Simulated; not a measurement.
**Al + LiCl (LiAlCl) radical: an exchange reaction of three atoms**

How does the energy of Al + LiCl (the system Al + ClLi), spin multiplicity 2 change over two coordinates at once? A grid of runs gives the map.

The runs use an electronic-structure code; UKS PBE0-D4/def2-SVPD.

## 1. The part Al radical alone

The input, input.yaml:

```yaml
crystal:
  periodic: [false, false, false]
  atoms:
    - { symbol: Al, position_ang: [0.0, 0.0, 0.0] }
magnetization:
  spin_polarized: true
  initial_magnetization: 1
basis:
  gaussian: { orbitals: def2-SVPD }
hamiltonian:
  xc: pbe0
```

Command:

```bash
$ dft run input.yaml --threads 1 --pin off --max-ram 2560MiB --backend cpu --events-out ev --progress --plain --runs-dir out
```

What it wrote:

```text
Warning: RAYON_NUM_THREADS=1 ignored (pool sized by the plan → 1); use --threads N
Engine: dft, aarch64-unknown-linux-gnu
Functional definition: PBE0
  parameter a = 0.25
  parameter kappa = 0.804
  parameter beta = 0.06672455060314922
  exchange = (1 - a)*pbe_x(kappa = kappa, mu = beta*pi^2/3) + a*exact_x
  correlation = pbe_c(beta = beta)
129 factors; integrals over basis functions are off by at most 2.3e-4 eV
mean field evaluation 1: about -6589.6072 eV, gradient 1.5e0 eV
mean field evaluation 2: about -6589.6478 eV, gradient 3.8e-1 eV
mean field evaluation 4: about -6589.6506 eV, gradient 3.4e-2 eV
mean field evaluation 8: about -6589.6507 eV, gradient 4.3e-5 eV
mean field -6589.65065056 eV, -242.1651947823 hartree, gradient 4.3e-5 eV, S^2 0.756178; 0 other end points of the search recorded, 0 dependent functions left out
reference -6589.65066965 eV, -242.1651954839 hartree; 7, 6 occupied and 17, 18 virtual orbitals, 129 factors
Total energy: -6589.65066965 eV, -242.1651954839 hartree
```

Run time: 0.25 s. Hardware: 1 thread of Arm Neoverse V2, shared host; peak memory 0.068 GiB.

## 2. Plan of the scan

- distance Al1–Li2: 15 values from 1.992 to 3.992 Å
- distance Li2–Cl3: 15 values from 1.840 to 3.840 Å

Nothing else is relaxed (the angle Al1–Li2–Cl3 is fixed at 180 degrees). Energies count from Al far from the relaxed LiCl (each part in its own basis). Points are written as (first, second).

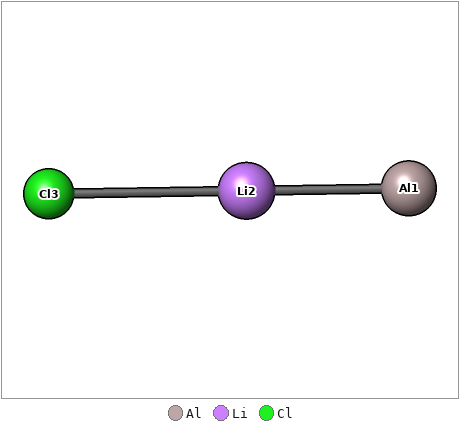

The geometry at (2.057 Å, 2.505 Å).

Below, 3 of the grid's runs; all are launched alike.

## 3. Grid point (2.057 Å, 2.505 Å)

The input, input.yaml:

```yaml
crystal:
  periodic: [false, false, false]
  atoms:
    - { symbol: Al, position_ang: [-2.057, 0.0, 0.0] }
    - { symbol: Li, position_ang: [0.0, 0.0, 0.0] }
    - { symbol: Cl, position_ang: [2.505, 0.0, 0.0] }
magnetization:
  spin_polarized: true
  initial_magnetization: 1
basis:
  gaussian: { orbitals: def2-SVPD }
hamiltonian:
  xc: pbe0
  dispersion: d4
output:
  forces: true
```

Command:

```bash
$ dft run input.yaml --threads 1 --pin off --max-ram 2560MiB --backend cpu --events-out ev --progress --plain --runs-dir out
```

What it wrote (excerpt; [...] marks lines left out):

```text
Warning: RAYON_NUM_THREADS=1 ignored (pool sized by the plan → 1); use --threads N
[...]
[... 1 set-up line as earlier in the session ...]
[...]
624 factors; integrals over basis functions are off by at most 3.6e-4 eV
[...]
mean field -19309.26159799 eV, -709.6022754386 hartree, gradient 1.2e-5 eV, S^2 0.756398; 1 other end points of the search recorded, 0 dependent functions left out
[...]
reference -19309.26162511 eV, -709.6022764352 hartree; 17, 16 occupied and 46, 47 virtual orbitals, 624 factors
Total energy: -19309.30161744 eV, -709.6037461260 hartree
Atom 0 at    -2.057000     0.000000     0.000000 Å, force    -4.445624     0.000000    -0.000000 eV/Å
Atom 1 at     0.000000     0.000000     0.000000 Å, force     6.064561    -0.000000     0.000000 eV/Å
Atom 2 at     2.505000     0.000000     0.000000 Å, force    -1.618937     0.000000    -0.000000 eV/Å
Dipole moment:    -2.108522    -0.000000     0.000000 e Å
```

Wall time 4.1 s (1 thread of Arm Neoverse V2, shared host); peak memory 0.14 GiB.

Energy on the map's scale: 122 kJ/mol.

## 4. The run at (3.629 Å, 1.840 Å)

The input, input.yaml:

```yaml
crystal:
  periodic: [false, false, false]
  atoms:
    - { symbol: Al, position_ang: [-3.629, 0.0, 0.0] }
    - { symbol: Li, position_ang: [0.0, 0.0, 0.0] }
    - { symbol: Cl, position_ang: [1.84, 0.0, 0.0] }
magnetization:
  spin_polarized: true
  initial_magnetization: 1
basis:
  gaussian: { orbitals: def2-SVPD }
hamiltonian:
  xc: pbe0
  dispersion: d4
output:
  forces: true
```

Command:

```bash
$ dft run input.yaml --threads 1 --pin off --max-ram 2560MiB --backend cpu --events-out ev --progress --plain --runs-dir out
```

What it wrote (excerpt; [...] marks lines left out):

```text
Warning: RAYON_NUM_THREADS=1 ignored (pool sized by the plan → 1); use --threads N
[...]
[... 1 set-up line as earlier in the session ...]
[...]
624 factors; integrals over basis functions are off by at most 3.0e-4 eV
[...]
mean field -19310.70479348 eV, -709.6553118947 hartree, gradient 1.7e-5 eV, S^2 0.756170; 1 other end points of the search recorded, 0 dependent functions left out
[...]
reference -19310.70482482 eV, -709.6553130464 hartree; 17, 16 occupied and 46, 47 virtual orbitals, 624 factors
Total energy: -19310.73949170 eV, -709.6565870305 hartree
Atom 0 at    -3.629000     0.000000     0.000000 Å, force     0.188685     0.000000     0.000000 eV/Å
Atom 1 at     0.000000     0.000000     0.000000 Å, force    -2.975059    -0.000000    -0.000000 eV/Å
Atom 2 at     1.840000     0.000000     0.000000 Å, force     2.786374     0.000000     0.000000 eV/Å
Dipole moment:    -1.787527     0.000000    -0.000000 e Å
```

Run time: 2.9 s. Hardware: 1 thread of Arm Neoverse V2, shared host; peak memory 0.14 GiB.

Energy on the map's scale: −17 kJ/mol.

## 5. Grid point (3.118 Å, 2.110 Å)

The input, input.yaml:

```yaml
crystal:
  periodic: [false, false, false]
  atoms:
    - { symbol: Al, position_ang: [-3.118, 0.0, 0.0] }
    - { symbol: Li, position_ang: [0.0, 0.0, 0.0] }
    - { symbol: Cl, position_ang: [2.11, 0.0, 0.0] }
magnetization:
  spin_polarized: true
  initial_magnetization: 1
basis:
  gaussian: { orbitals: def2-SVPD }
hamiltonian:
  xc: pbe0
  dispersion: d4
output:
  forces: true
```

Command:

```bash
$ dft run input.yaml --threads 1 --pin off --max-ram 2560MiB --backend cpu --events-out ev --progress --plain --runs-dir out
```

What it wrote (excerpt; [...] marks lines left out):

```text
Warning: RAYON_NUM_THREADS=1 ignored (pool sized by the plan → 1); use --threads N
[...]
[... 1 set-up line as earlier in the session ...]
[...]
624 factors; integrals over basis functions are off by at most 2.1e-4 eV
[...]
mean field -19311.03017834 eV, -709.6672695677 hartree, gradient 2.5e-5 eV, S^2 0.756649; 1 other end points of the search recorded, 0 dependent functions left out
[...]
reference -19311.03020772 eV, -709.6672706475 hartree; 17, 16 occupied and 46, 47 virtual orbitals, 624 factors
Total energy: -19311.06360746 eV, -709.6684980652 hartree
Atom 0 at    -3.118000     0.000000     0.000000 Å, force     0.030202    -0.000000    -0.000000 eV/Å
Atom 1 at     0.000000     0.000000     0.000000 Å, force     0.330488     0.000000     0.000000 eV/Å
Atom 2 at     2.110000     0.000000     0.000000 Å, force    -0.360689    -0.000000    -0.000000 eV/Å
Dipole moment:    -2.046680     0.000000     0.000000 e Å
```

Wall time 2.5 s (1 thread of Arm Neoverse V2, shared host); peak memory 0.14 GiB.

Energy on the map's scale: −48 kJ/mol.

## 6. Energy over the grid

225 points were computed. Energies in kJ/mol, from Al far from the relaxed LiCl (each part in its own basis):

```csv
"distance Li2–Cl3 (Å) ↓, distance Al1–Li2 (Å) →",1.992,2.057,2.151,2.262,2.384,2.516,2.657,2.804,2.958,3.118,3.283,3.454,3.629,3.808,3.992
3.840,329,298,262,232,209,193,183,177,174,170,169,172,177,182,188
3.656,313,282,246,215,192,175,164,158,155,152,150,153,158,163,169
3.477,294,263,227,196,172,155,145,139,135,132,130,133,137,142,148
3.302,273,242,205,174,151,134,123,117,114,111,109,111,115,120,126
3.131,250,219,183,151,128,111,100,94,91,90,88,88,92,97,102
2.966,226,195,159,128,104,88,77,71,68,67,67,67,69,74,79
2.806,201,170,134,103,80,63,52,46,43,43,44,46,48,52,57
2.652,176,145,110,79,56,39,28,22,19,19,20,23,26,30,34
2.505,152,122,87,56,33,16,5,−1,−4,−4,−3,0,3,7,12
2.364,131,101,66,35,12,−4,−15,−21,−24,−25,−23,−21,−17,−13,−9
2.232,114,84,50,20,−3,−20,−31,−37,−39,−40,−39,−36,−33,−29,−25
2.110,104,75,40,11,−12,−28,−39,−45,−48,−48,−47,−45,−41,−38,−34
1.999,103,74,40,11,−12,−28,−38,−44,−47,−48,−46,−44,−41,−37,−33
1.905,111,82,49,20,−3,−18,−29,−34,−37,−37,−36,−34,−31,−27,−24
1.840,123,95,62,33,11,−5,−15,−20,−23,−23,−22,−20,−17,−14,−10
```

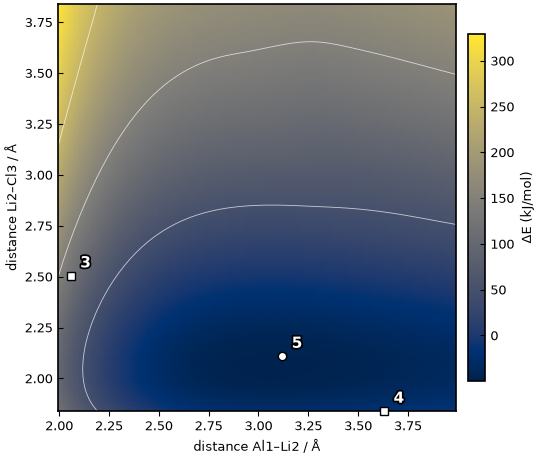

The map; numbers mark the steps of this session that print a point's run. The picture shows a smooth colour map.

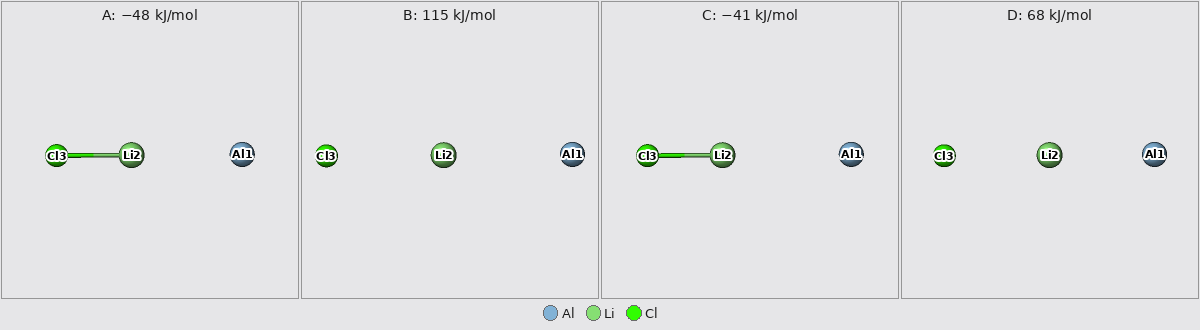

Structures on the grid, at one scale: A at (3.118 Å, 2.110 Å); B at (3.629 Å, 3.302 Å); C at (3.629 Å, 2.110 Å); D at (2.958 Å, 2.966 Å).

On the same grid, ⟨S²⟩ (ħ²):

```
distance Li2–Cl3 (Å) ↓, distance Al1–Li2 (Å) →  1.992  2.057  2.151  2.262  2.384  2.516  2.657  2.804  2.958  3.118  3.283  3.454  3.629  3.808  3.992
                                         3.840  0.953  0.936  0.914  0.891  0.867  0.841  0.811  0.774  0.763  0.759  0.758  0.757  0.757  0.756  0.756
                                         3.656  0.890  0.873  0.850  0.824  0.796  0.777  0.768  0.762  0.759  0.758  0.757  0.757  0.756  0.756  0.756
                                         3.477  0.811  0.790  0.781  0.773  0.767  0.763  0.760  0.759  0.758  0.757  0.757  0.757  0.756  0.756  0.756
                                         3.302  0.772  0.768  0.765  0.762  0.760  0.759  0.758  0.757  0.757  0.757  0.757  0.756  0.756  0.756  0.756
                                         3.131  0.762  0.760  0.759  0.758  0.758  0.757  0.757  0.757  0.757  0.757  0.757  0.756  0.756  0.756  0.756
                                         2.966  0.758  0.758  0.757  0.757  0.757  0.757  0.757  0.757  0.757  0.757  0.757  0.756  0.756  0.756  0.756
                                         2.806  0.757  0.757  0.757  0.757  0.757  0.757  0.757  0.757  0.757  0.757  0.757  0.756  0.756  0.756  0.756
                                         2.652  0.757  0.757  0.757  0.757  0.757  0.757  0.757  0.757  0.757  0.757  0.757  0.756  0.756  0.756  0.756
                                         2.505  0.756  0.756  0.756  0.756  0.757  0.757  0.757  0.757  0.757  0.757  0.757  0.756  0.756  0.756  0.756
                                         2.364  0.756  0.756  0.756  0.757  0.757  0.757  0.757  0.757  0.757  0.757  0.756  0.756  0.756  0.756  0.756
                                         2.232  0.756  0.756  0.756  0.757  0.757  0.757  0.757  0.757  0.757  0.757  0.756  0.756  0.756  0.756  0.756
                                         2.110  0.756  0.756  0.756  0.757  0.757  0.757  0.757  0.757  0.757  0.757  0.756  0.756  0.756  0.756  0.756
                                         1.999  0.756  0.756  0.756  0.757  0.757  0.757  0.757  0.757  0.757  0.757  0.756  0.756  0.756  0.756  0.756
                                         1.905  0.756  0.756  0.757  0.757  0.757  0.757  0.757  0.757  0.757  0.757  0.756  0.756  0.756  0.756  0.756
                                         1.840  0.756  0.756  0.757  0.757  0.757  0.757  0.757  0.757  0.757  0.757  0.756  0.756  0.756  0.756  0.756
```

## 7. What came out

| quantity | value |
| --- | --- |
| lowest point | (3.118 Å, 2.110 Å), −48 kJ/mol |
| highest computed point | (1.992 Å, 3.840 Å), 377 kJ/mol above the lowest |
| ⟨S²⟩ (ħ²) | 0.756 at (3.992 Å, 1.840 Å) to 0.953 at (1.992 Å, 3.840 Å); 0.757 at the lowest point |
| time for the whole task | 31 min on 1 thread, shared host |

**Reading.** The lowest computed point is at (3.118 Å, 2.110 Å), −48 kJ/mol from Al far from the relaxed LiCl (each part in its own basis). No other kind of well shows on this grid. The highest computed point, (1.992 Å, 3.840 Å), lies 377 kJ/mol above the lowest. Round the minimum the two coordinates are nearly uncoupled.
